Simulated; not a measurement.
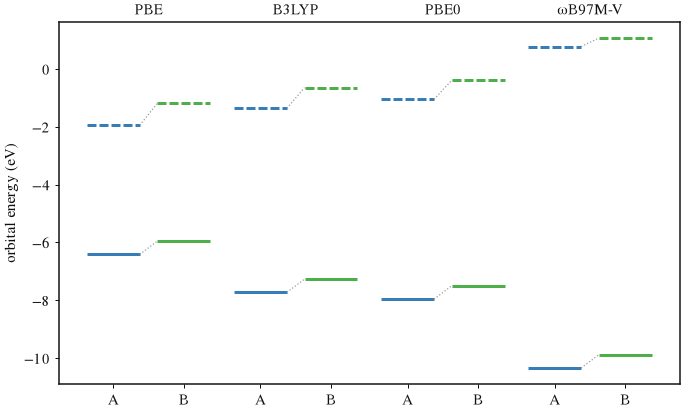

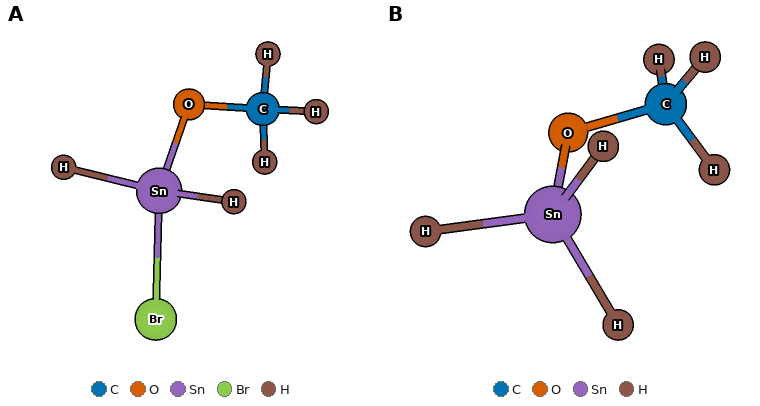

One change: A, CH₅BrOSn (SMILES C[O][SnH2][Br]), becomes B, CH₆OSn (SMILES C[O][SnH3]). Br on Sn is replaced by H. HOMO (solid) and LUMO (dashed) computed in def2-TZVPP at PBE0-D4/def2-TZVP geometries, both minima by their frequencies, gas phase. Empty levels above zero depend strongly on the basis.

What does the change do to HOMO and LUMO?

PBE: the HOMO rises by 0.46 eV, the LUMO rises by 0.76 eV, and the separation goes from 4.47 to 4.76 eV. B3LYP: the HOMO rises by 0.46 eV, the LUMO rises by 0.71 eV, and the separation goes from 6.37 to 6.62 eV. PBE0: the HOMO rises by 0.46 eV, the LUMO rises by 0.65 eV, and the separation goes from 6.91 to 7.10 eV. ωB97M-V: the HOMO rises by 0.46 eV, the LUMO rises by 0.29 eV, and the separation goes from 11.12 to 10.95 eV.

Do the functionals agree on the effect?

They agree on the direction for both levels; the HOMO shift lies between 0.46 and 0.46 eV and the LUMO shift between 0.29 and 0.76 eV, while the separations themselves differ by up to 6.6 eV between functionals.

Note: core potentials past krypton; spin-orbit coupling is left out, and with Sn it can shift these values; one conformer of each flexible molecule.
